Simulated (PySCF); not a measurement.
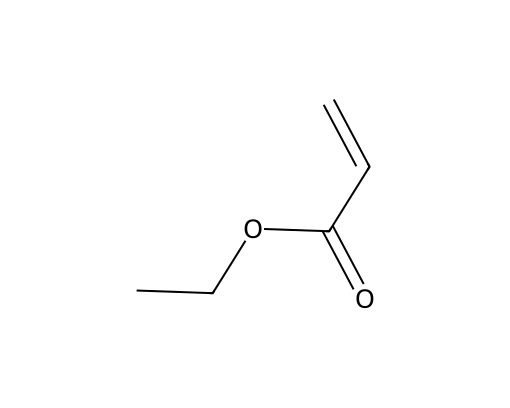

Structural formula above. The computed structure is the end point of a PBE0-D3(BJ)/def2-SVP optimisation. No frequency run is at hand to confirm it as a minimum.

What does the molecule look like in three dimensions?

It has 15 atoms: 5 carbon, 8 hydrogen and 2 oxygen (C₅H₈O₂). As SMILES it reads `C=CC(=O)OCC`. It has no ring. Among its groups: ester, alkene. The point group is Cs. Coordination: 3 C trigonal planar; 1 O bent; 2 C tetrahedral.

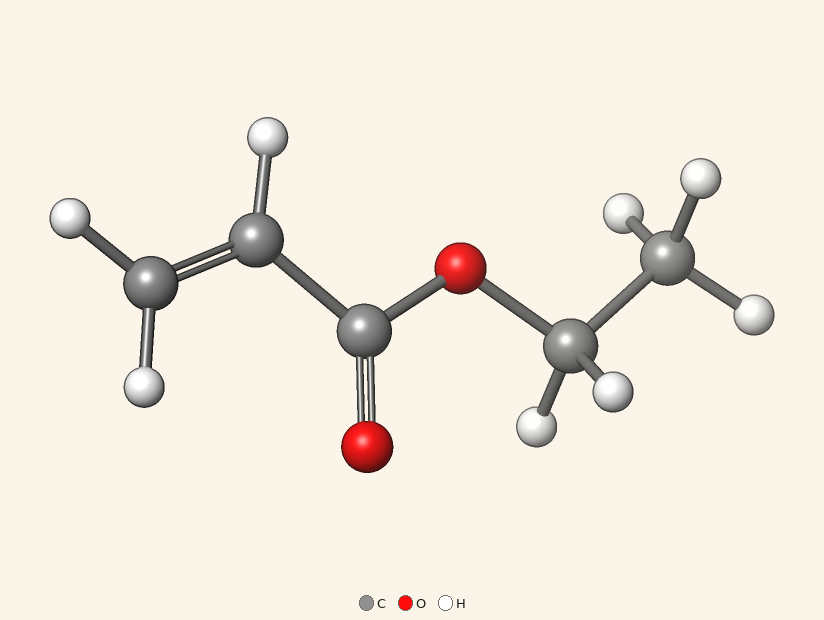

Run time: the PBE0-D3(BJ)/def2-SVP geometry optimisation behind this (15 atoms in its input) took 19 s (wall time) on one thread (processor not recorded).
